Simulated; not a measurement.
## Single-point calculation of Mo11P9 (part 2 of 2)

Continued. System: Mo11P9 (disordered cell, 20 atoms in the cell). Method: DFT PBE, scalar-relativistic, plane waves, PAW, no spin polarisation; cutoff 420 eV, 4×4×4 k-mesh, Fermi–Dirac smearing of 0.1784 eV. It belongs to a series of runs on one base structure; here: last frame at 2070 K on a finer mesh.

Geometry of the input (Å; fractional positions):
```
6.0950  -0.0854  0.1793
-0.0854  6.7216  0.1704
0.1793  0.1704  6.7464
Mo 0.7180  0.8418  0.1581
Mo 0.6214  0.4577  0.9034
Mo 0.3127  0.6062  0.1917
Mo 0.5841  0.2145  0.2855
Mo 0.0746  0.3035  0.3531
Mo 0.1871  0.9765  0.0973
Mo 0.3916  0.9066  0.4797
Mo 0.4970  0.1193  0.8659
Mo 0.0629  0.2653  0.7785
Mo 0.6258  0.6400  0.4902
Mo 0.8867  0.9752  0.5211
P  0.2774  0.3255  0.0329
P  0.3112  0.4503  0.5784
P  0.1503  0.9355  0.7653
P  0.8783  0.1625  0.0962
P  0.0133  0.6960  0.3659
P  0.8174  0.5089  0.2196
P  0.0323  0.7142  0.9491
P  0.6945  0.8005  0.8087
P  0.7481  0.3068  0.6113
```

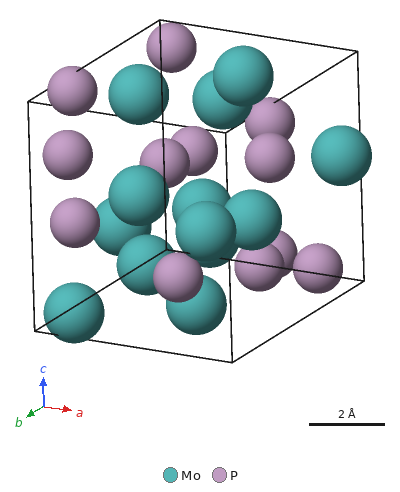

*The structure as given in the input (spheres-only view of the cell of the calculation, seen at an oblique angle). An atom can appear more than once, as a periodic image.*

## Output, continued
```
  k-point 2: bands = ["-42.4355", "-42.3787", "-42.3302", "-42.3130", "-42.2820", "-42.2094", "-42.2036", "-42.1671", "-42.0631", "-42.0131", "-41.9893", "-17.3203", "-17.3056", "-17.1103", "-17.0214", "-16.9570", "-16.8344", "-16.8292", "-16.8020", "-16.7544", "-16.6701", "-16.6439", "-16.5788", "-16.5285", "-16.5146", "-16.4845", "-16.4549", "-16.4524", "-16.3949", "-16.3377", "-16.3086", "-16.3000", "-16.2657", "-16.2355", "-16.1924", "-16.1691", "-16.1466", "-16.1105", "-16.0796", "-16.0362", "-15.9727", "-15.8784", "-15.8121", "-15.5265", "3.3661", "4.2336", "5.7888", "6.4606", "6.9559", "7.2562", "7.4756", "8.2109", "8.6395", "10.9769", "11.1519", "11.3457", "11.7185", "12.0697", "12.0836", "12.2849", "12.3681", "12.6550", "12.8350", "12.9235", "13.2061", "13.3103", "13.6039", "13.8224", "13.9406", "14.3915", "14.4280", "14.5277", "14.7639", "14.8364", "15.0861", "15.1635", "15.3937", "15.5378", "15.6276", "15.6793", "15.9478", "15.9604", "16.0517", "16.1146", "16.2748", "16.4077", "16.5856", "16.6353", "16.8574", "16.8971", "17.0345", "17.2987", "17.5281", "17.5689", "17.7339", "17.8228", "18.1680", "18.2785", "18.3806", "18.6681", "18.7952", "18.8948", "19.0229", "19.1662", "19.4099", "19.5398", "19.6593", "19.8659", "20.1684", "20.3083", "20.4076", "20.5030", "20.6378", "20.7960", "20.9554", "21.0980", "21.2619", "21.3207", "21.4316", "21.6852", "21.7960", "21.9950", "22.1118", "22.2649"]
  k-point 35: bands = ["-42.4302", "-42.3660", "-42.3339", "-42.3210", "-42.2905", "-42.2156", "-42.2057", "-42.1587", "-42.0634", "-42.0124", "-41.9875", "-17.3138", "-17.2980", "-17.0887", "-17.0114", "-16.9510", "-16.8283", "-16.8021", "-16.7869", "-16.7078", "-16.6778", "-16.6417", "-16.6164", "-16.5720", "-16.5301", "-16.5103", "-16.4417", "-16.4203", "-16.4112", "-16.3711", "-16.3478", "-16.3015", "-16.2463", "-16.2373", "-16.2025", "-16.1836", "-16.1312", "-16.0879", "-16.0742", "-16.0327", "-15.9938", "-15.8773", "-15.8139", "-15.5283", "3.5456", "4.3698", "5.7961", "6.5103", "6.7760", "6.9904", "7.2470", "8.0492", "8.5936", "11.0148", "11.1244", "11.5269", "11.9001", "12.1505", "12.2599", "12.3670", "12.5499", "12.7457", "12.9326", "13.0323", "13.2841", "13.5448", "13.6140", "13.7962", "13.9400", "14.0646", "14.3712", "14.5217", "14.5486", "14.6866", "14.9151", "15.0655", "15.2145", "15.3138", "15.5137", "15.6032", "15.7867", "15.8927", "16.1397", "16.2243", "16.3741", "16.4873", "16.6770", "16.7867", "16.8045", "17.0805", "17.0906", "17.1819", "17.4231", "17.6264", "17.9310", "18.1959", "18.3031", "18.4251", "18.6374", "18.7125", "18.9495", "18.9636", "19.1117", "19.3045", "19.4251", "19.5788", "19.7858", "19.8676", "19.9659", "20.0725", "20.2087", "20.3969", "20.5911", "20.7373", "20.8221", "20.9896", "21.0410", "21.1835", "21.4144", "21.7316", "21.9476", "22.0647", "22.1925", "22.2554"]
--- Löwdin populations: 20 sites ---
  site symbol       q [e]
     0     Mo     14.0456
     1     Mo     13.9687
     2     Mo     14.0140
     3     Mo     14.0091
     4     Mo     14.0455
     5     Mo     14.0320
     6     Mo     13.8710
     7     Mo     13.9165
     8     Mo     14.1305
     9     Mo     14.0308
    10     Mo     14.0153
    11      P      4.6730
    12      P      4.8821
    13      P      4.7338
    14      P      4.6918
    15      P      4.7124
    16      P      4.6701
    17      P      4.8359
    18      P      4.8954
    19      P      4.8778
  spilling = 0.009792 (of n_electrons = 199.000000)
```

## File populations.tsv
```
# site	symbol	l	j	q
# orbitals = lowdin
# n_electrons = 199.000000
# spilling = 0.009792
0	Mo	0_4S	-	1.942466
0	Mo	0_5S	-	0.573087
0	Mo	1_4P	-	5.982585
0	Mo	2_4D	-	5.547496
1	Mo	0_4S	-	1.944377
1	Mo	0_5S	-	0.526565
1	Mo	1_4P	-	5.978097
1	Mo	2_4D	-	5.519682
2	Mo	0_4S	-	1.940426
2	Mo	0_5S	-	0.564078
2	Mo	1_4P	-	5.976133
2	Mo	2_4D	-	5.533351
3	Mo	0_4S	-	1.947349
3	Mo	0_5S	-	0.554782
3	Mo	1_4P	-	5.979902
3	Mo	2_4D	-	5.527064
4	Mo	0_4S	-	1.941222
4	Mo	0_5S	-	0.552191
4	Mo	1_4P	-	5.980027
4	Mo	2_4D	-	5.572108
5	Mo	0_4S	-	1.938477
5	Mo	0_5S	-	0.574041
5	Mo	1_4P	-	5.977918
5	Mo	2_4D	-	5.541563
6	Mo	0_4S	-	1.944519
6	Mo	0_5S	-	0.628150
6	Mo	1_4P	-	5.975777
6	Mo	2_4D	-	5.322574
7	Mo	0_4S	-	1.941756
7	Mo	0_5S	-	0.536795
7	Mo	1_4P	-	5.978285
7	Mo	2_4D	-	5.459689
8	Mo	0_4S	-	1.940168
8	Mo	0_5S	-	0.517903
8	Mo	1_4P	-	5.973729
8	Mo	2_4D	-	5.698700
9	Mo	0_4S	-	1.934769
9	Mo	0_5S	-	0.555730
9	Mo	1_4P	-	5.974298
9	Mo	2_4D	-	5.565968
10	Mo	0_4S	-	1.944435
10	Mo	0_5S	-	0.544675
10	Mo	1_4P	-	5.981514
10	Mo	2_4D	-	5.544712
11	P	0_3S	-	1.276567
11	P	1_3P	-	3.396469
12	P	0_3S	-	1.460556
12	P	1_3P	-	3.421509
13	P	0_3S	-	1.293239
13	P	1_3P	-	3.440523
14	P	0_3S	-	1.305657
14	P	1_3P	-	3.386096
15	P	0_3S	-	1.325519
15	P	1_3P	-	3.386904
16	P	0_3S	-	1.315341
16	P	1_3P	-	3.354728
17	P	0_3S	-	1.455437
17	P	1_3P	-	3.380434
18	P	0_3S	-	1.417077
18	P	1_3P	-	3.478364
19	P	0_3S	-	1.367915
19	P	1_3P	-	3.509902
```

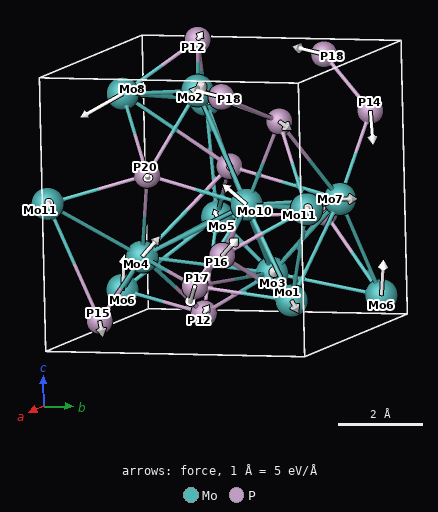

*Forces on the atoms as white arrows (ball-and-stick view of the cell of the calculation, seen slightly off an axis; atoms are numbered from 1 in the order of the input).*

The largest act on Mo8 (6.07 eV/Å); P17 (4.98 eV/Å); Mo6 (4.92 eV/Å); P18 (4.68 eV/Å), among others. The geometry is not a stationary point of this energy.

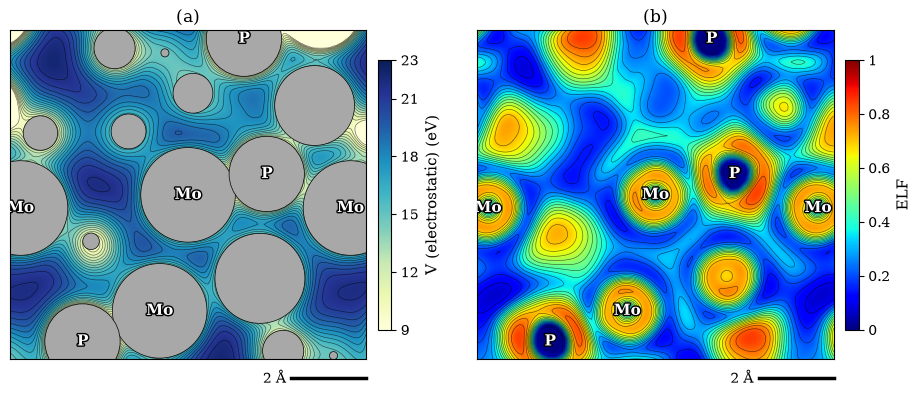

*(a) electrostatic potential (local pseudopotential plus Hartree) felt by an electron; (b) ELF on the (111) plane of the calculation cell. Grey discs, where drawn, cover atomic cores.*

The section cuts through Mo and P sites. Mo–P (2.19 Å): the ELF is about 0.45 at the midpoint. Mo–P (2.23 Å): the ELF is about 0.45 at the midpoint. The strong features right at Mo lie inside the PAW spheres (semicore, d or f shells) and say nothing about bonding. Outside the cores the potential energy rises away from the atoms and is highest about 1.9 Å from the nearest atoms; outside the discs it spans about 13 eV, and its zero is arbitrary. The plotted fields are those of the smooth pseudo-waves, so they aren't physical inside the PAW spheres.

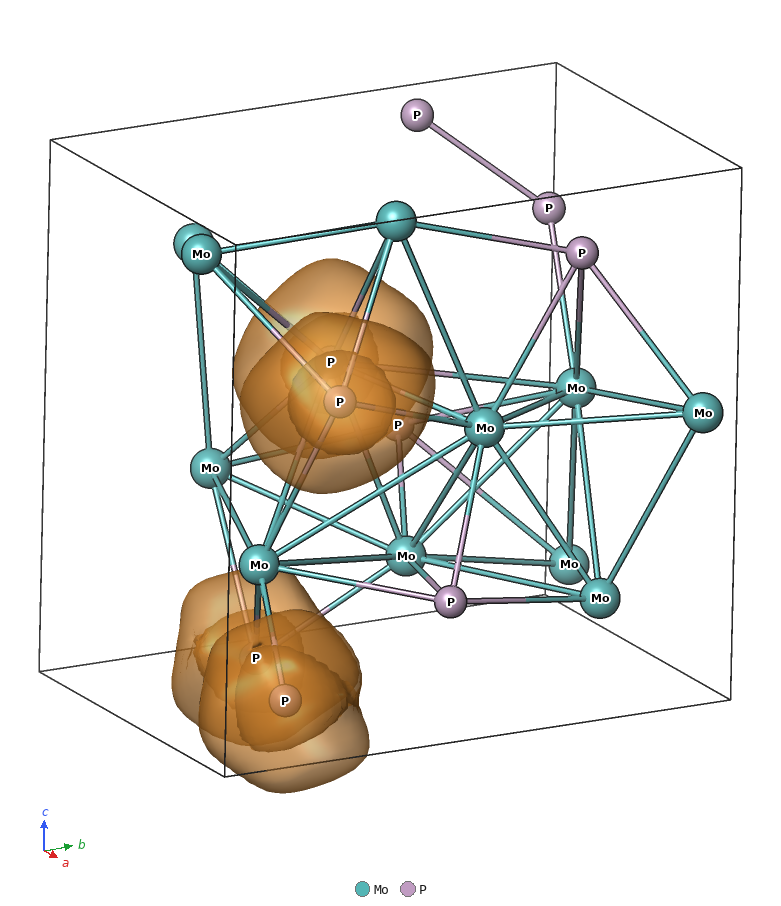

*Isosurface of the electron localisation function at 0.6 (orange), seen slightly off an axis. Only the valence region is drawn (cores and ρ < 0.01 e/Å³ removed). Sticks mark near contacts. The outline is the calculation cell.*

Along the contacts the grid gives the following. P–P (1.98 Å): the ELF peaks at about 0.85 between the atoms (localised, shared-pair bonding). Mo–P (2.19 Å): the ELF is about 0.45 at the midpoint.

The PBE single point behind this (20 atoms in its input) took 77 s of wall time on 2 threads of Intel Xeon at 2.7 GHz, with a peak memory of 1.2 GiB. Command: `dft run input.yaml --threads 2 --pin off --max-ram 5120MiB --backend cpu --events-out ev --progress --plain --runs-dir out`. The host was shared with other jobs. The program was a development build.
